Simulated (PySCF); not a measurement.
Geometry relaxation, with input and output: SiCl2

SiCl2, SMILES Cl[Si]Cl, computed with PBE0-D3(BJ)/def2-SVP geometry optimisation, gas phase (PySCF 2.14.0).

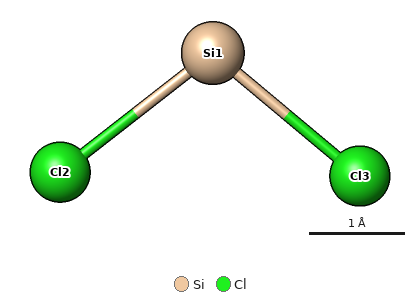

Fig. 1: The structure as given in the input (ball-and-stick view, seen on its broad side; atoms are numbered from 1 in the order of the input). Bond lengths as drawn: Cl–Si 2.02 to 2.05 Å.

## Summary

- outcome: converged
- total energy: −1209.153202 hartree
- dipole moment: 0.95 D
- point group: C2v
- hardware: 1 CPU thread, shared host
- wall time: 5 s
- peak memory: 0.3 GiB

## The input
```
{"job": {"xc": "PBE0", "basis": "def2-SVP", "d3": "d3bj", "grid": 2, "kind": "geom", "shake": 0.01}, "charge": 0, "multiplicity": 1}
Si    -0.063424     0.534524    -0.655594
Cl    -0.485000     0.822663     1.333928
Cl     0.542956    -1.389590    -0.684961
```

The first line tells a small driver script what to run in PySCF; the rest is the geometry in Å.

Run as:
```bash
OMP_NUM_THREADS=1 python <driver script> task.json out
```

## What the program printed
```
step   0  E = -1209.15089398  max force = 0.026564
step   1  E = -1209.15294147  max force = 0.007162
step   2  E = -1209.15314687  max force = 0.003614
step   3  E = -1209.15320119  max force = 0.000451
step   4  E = -1209.15320171  max force = 0.000189
optimisation converged
```

## Trajectory as extended XYZ (Å, eV, eV/Å), 5 frames, from step=0 to step=4
```
3
Properties=species:S:1:pos:R:3:forces:R:3 step=0 energy=-32902.67173
Si   -0.0634    0.5345   -0.6556   -0.2796   1.2718  -0.7096
Cl   -0.4850    0.8227    1.3339   -0.1468   0.0942   0.7181
Cl    0.5430   -1.3896   -0.6850    0.4264  -1.3660  -0.0085
3
Properties=species:S:1:pos:R:3:forces:R:3 step=1 energy=-32902.72745
Si   -0.0310    0.5704   -0.7018    0.0672  -0.3683   0.2894
Cl   -0.4476    0.8337    1.3447    0.0410   0.0072  -0.2503
Cl    0.5965   -1.4487   -0.7048   -0.1082   0.3611  -0.0391
3
Properties=species:S:1:pos:R:3:forces:R:3 step=2 energy=-32902.73304
Si   -0.0298    0.5625   -0.6940    0.0383  -0.1804   0.1087
Cl   -0.4472    0.8379    1.3416    0.0207  -0.0054  -0.1027
Cl    0.5949   -1.4450   -0.7094   -0.0590   0.1858  -0.0060
3
Properties=species:S:1:pos:R:3:forces:R:3 step=3 energy=-32902.73451
Si   -0.0287    0.5569   -0.6903    0.0062  -0.0078  -0.0232
Cl   -0.4444    0.8384    1.3376   -0.0018   0.0021   0.0208
Cl    0.5910   -1.4400   -0.7091   -0.0044   0.0057   0.0024
3
Properties=species:S:1:pos:R:3:forces:R:3 step=4 energy=-32902.73453
Si   -0.0285    0.5568   -0.6910    0.0035  -0.0061  -0.0097
Cl   -0.4434    0.8388    1.3378    0.0001   0.0021   0.0091
Cl    0.5898   -1.4404   -0.7086   -0.0036   0.0040   0.0006
```

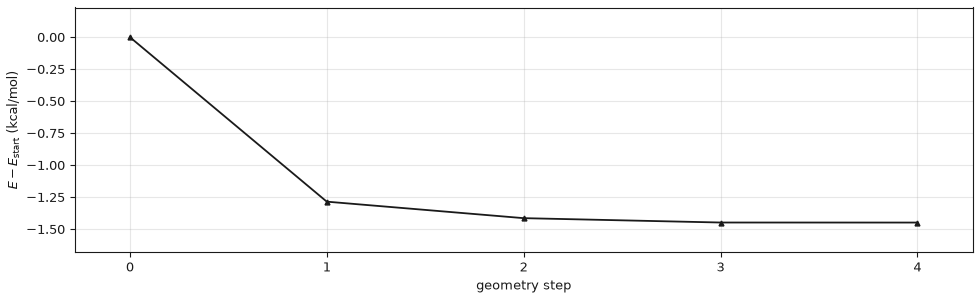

Fig. 2: Progress of the relaxation, step by step (steps are counted from 0).

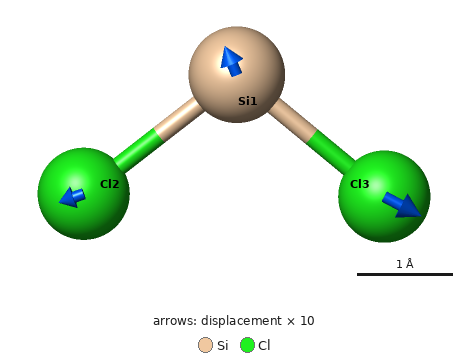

Fig. 3: The starting structure with the displacements as blue arrows, magnified 10 times (ball-and-stick view, seen on its broad side). The two geometries are laid on each other by the best rigid fit. The largest move after the best rigid fit is that of Cl3, 0.045 Å. By element the largest moves are Cl 0.045 Å, Si 0.033 Å. Among the contacts that change: Si1–Cl3 2.018 → 2.091 Å, Si1–Cl2 2.054 → 2.090 Å. Over 4 geometry steps the energy falls by 1.45 kcal/mol. Largest force component: 1.4 eV/Å at the start, 0.0097 eV/Å at the end. (Atoms are counted from 1 in the order of the input.)

Hardware used: one thread of Arm Neoverse V2. The machine was shared with other jobs.
